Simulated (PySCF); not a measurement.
**C6H7OS (doublet): density, localisation and related maps**

Input file:

```
{"job": {"kind": "epr", "basis": "pcH-1"}, "charge": 0, "multiplicity": 2}
C      2.468738    -1.222187    -0.435647
C      1.503839    -0.532512    -0.595780
C      0.324534     0.304594    -0.720587
C      0.472807     1.716643    -0.133614
S     -1.210231     1.582319     0.686556
O     -1.142242     1.761775     2.136610
C     -0.799936    -0.075919     0.187174
C     -1.550318    -1.334255     0.278088
H      3.320463    -1.823076    -0.316769
H      0.034116     0.324208    -1.782270
H      1.246046     1.778702     0.626223
H      0.561437     2.532175    -0.844995
H     -2.176074    -1.500976    -0.607731
H     -2.195220    -1.323857     1.154725
H     -0.862373    -2.179646     0.346106
```

Run with:

```sh
OMP_NUM_THREADS=1 python probes_run.py task.json out
```

Geometry: GFN2-xTB.

Computed with UKS B3LYP, pcH-1 on C H O S, non-relativistic, mean-field spin-orbit, GIAO in PySCF 2.14.0, density-fitted response routines.

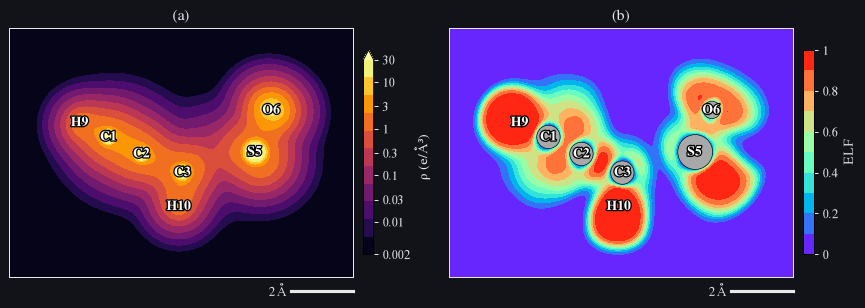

Figure 1. (a) total electron density; (b) electron localisation function on the plane of atoms C2, C3 and H10. Grey discs cover the atomic cores in the ELF map.

Describe what can be read from this map.

Answer. Atoms in the plane: C, S, O and H. C–C (1.20 Å): the density is about 2.8 e/Å³ at the midpoint; the ELF peaks at about 0.85 between the atoms: a multiple bond. S–O (1.46 Å): the density is about 2.1 e/Å³ at the midpoint; the ELF peaks at about 0.80 between the atoms: a short, strongly polar bond. C–H (1.05 Å): ρ is about 2.2 e/Å³ halfway; the ELF climbs to about 1 towards the hydrogen, as it does in any bond to H; a covalent bond by its length. The ELF also peaks beside S5 and O6, away from the bonds: non-bonding electrons, paired or unpaired.

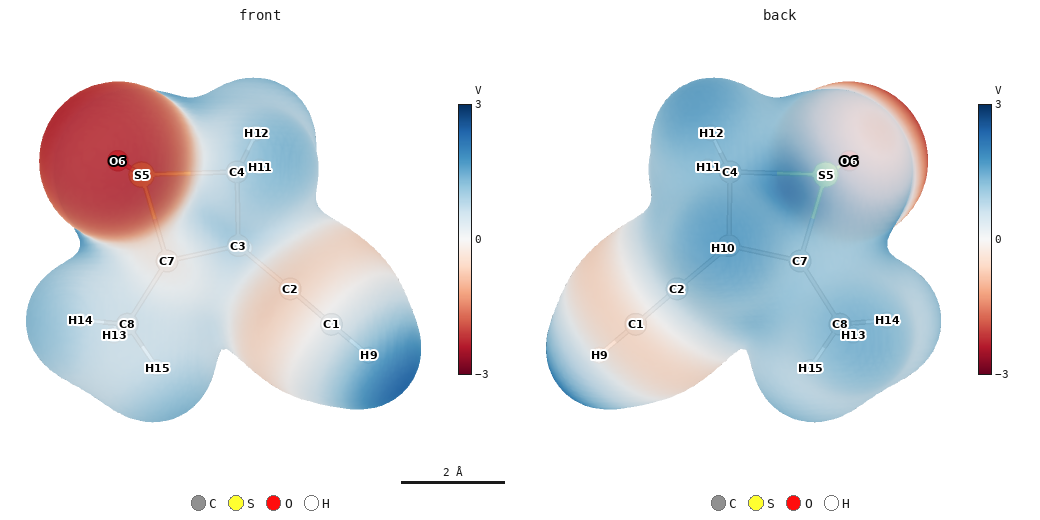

Figure 2. The molecular electrostatic potential painted on the density surface at 0.004 e/bohr³, seen from the front and from behind; the colour scale runs from red (negative) to blue (positive).

Where is the surface potential most negative and most positive?

Answer. The most negative region (about −2.3 V, or −53 kcal/mol for a unit charge) lies over O6, the most positive (about +2.2 V, or +51 kcal/mol for a unit charge) over H9. O6 is a likely acceptor of a hydrogen bond.

The PySCF run behind this (15 atoms in its input) took 2.2 min of wall time on one thread of Intel Xeon at 2.7 GHz, with a peak memory of 0.97 GiB. The host was shared with other jobs, which can slow a run.
